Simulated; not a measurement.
Run report: Sr, atomic calculation

System: atomic strontium (Sr) in the configuration [Kr] 5s1.5 5p0.5 (5p1/2: 0.5).
Method: Dirac Kohn-Sham, SOGGA, spin-unpolarised, spherical densities, finite nucleus (the in-house radial solver).

## Results in brief

- outcome: converged
- total energy: −3177.5248 hartree
- kinetic energy: 3272.9803 hartree
- electron–nucleus energy: −7669.5245 hartree
- Hartree energy: 1321.8405 hartree
- exchange–correlation energy: −102.821093 hartree
- radius at density 0.001 e/bohr³: 5.33 bohr
- SCF iterations: 15
- hardware: 1 CPU thread, shared host

## Input
```
Z 38
configuration [Kr] 5s1.5 5p0.5
relativity Dirac
functional sogga,pbe
spin unpolarised
j_filling energy
nucleus finite rms 4.224 fm
c 137.035999084
```

Energies in input and log are in hartree, lengths in bohr (the nuclear radius in fm).

## The program's output
```
1s1/2   1   2.0000        -585.04685512
2s1/2   1   2.0000         -79.22637049
2p1/2   1   2.0000         -72.11863235
2p3/2   1   4.0000         -69.60738271
3s1/2   1   2.0000         -12.26442054
3p1/2   1   2.0000          -9.68315681
3p3/2   1   4.0000          -9.29790840
3d3/2   1   4.0000          -4.76261499
3d5/2   1   6.0000          -4.69537015
4s1/2   1   2.0000          -1.52340733
4p1/2   1   2.0000          -0.88867875
4p3/2   1   4.0000          -0.84578069
5s1/2   1   1.5000          -0.13907468
5p1/2   1   0.5000          -0.05687515
5p3/2   1   0.0000          -0.05448313
Etot -3177.5247557227776
Ekin 3272.980271552158
Encl -7669.524460282226
Eh 1321.8405264974167
Exc -102.82109349012678
err 5.130278451585982e-10
it 15
```

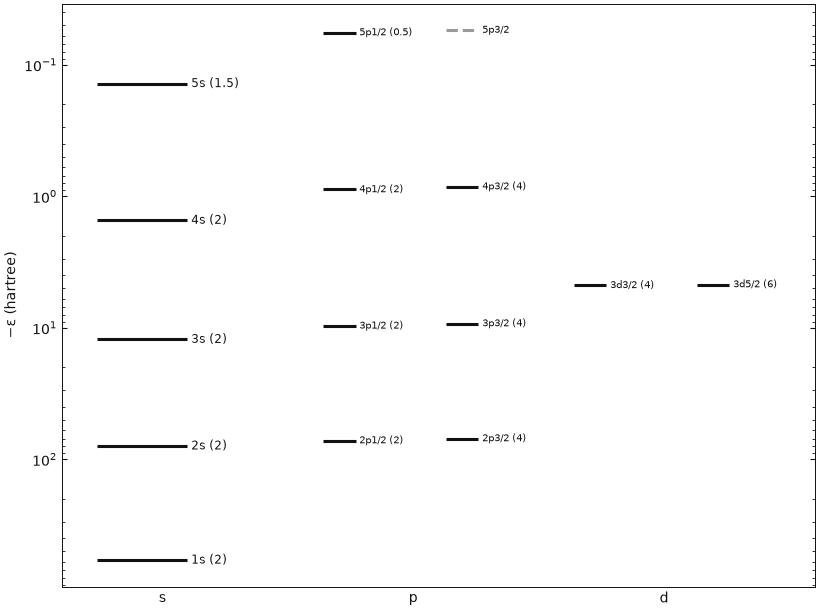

**Figure 1.** The occupied levels and a few empty ones, on a logarithmic scale of binding energy, are drawn (occupations in brackets, the lower j at the left of each column, empty levels dashed). The highest occupied level is 5p1/2 at −0.0569 hartree. The highest 4 occupied levels, from the top down, are 5p1/2 (−0.0569 hartree), 5s (−0.139 hartree), 4p3/2 (−0.846 hartree), 4p1/2 (−0.889 hartree). The lowest empty level drawn is 5p3/2 at −0.0545 hartree. Spin-orbit splittings: 5p 0.00239 hartree, 4p 0.0429 hartree, 3d 0.0672 hartree, 3p 0.385 hartree.

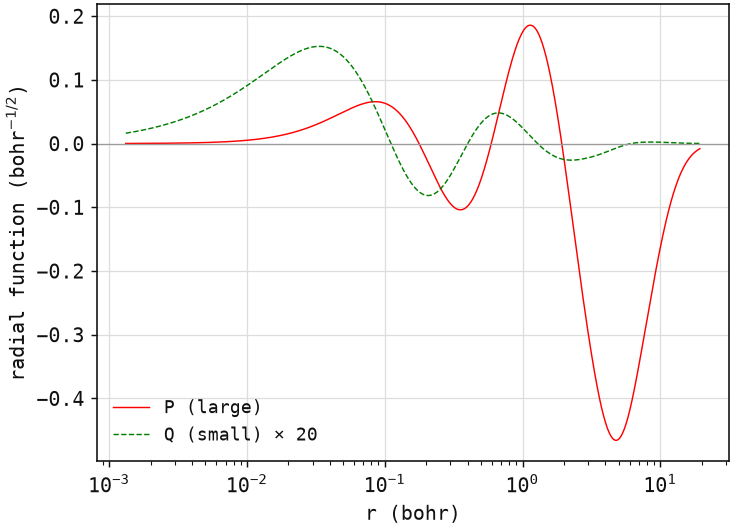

**Figure 2.** The large and small radial components of the 5p1/2 spinor. The spinor has κ = 1: the large component has l = 1 and 3 radial nodes (r = 0.178, 0.593 and 1.93 bohr), the small one has l = 0. The small component carries 0.0011 % of the norm; ⟨r⟩ = 5.71 bohr and the eigenvalue is −1.55 eV.

Cost: the run behind this took 0.16 s of wall time on one thread (processor not recorded).
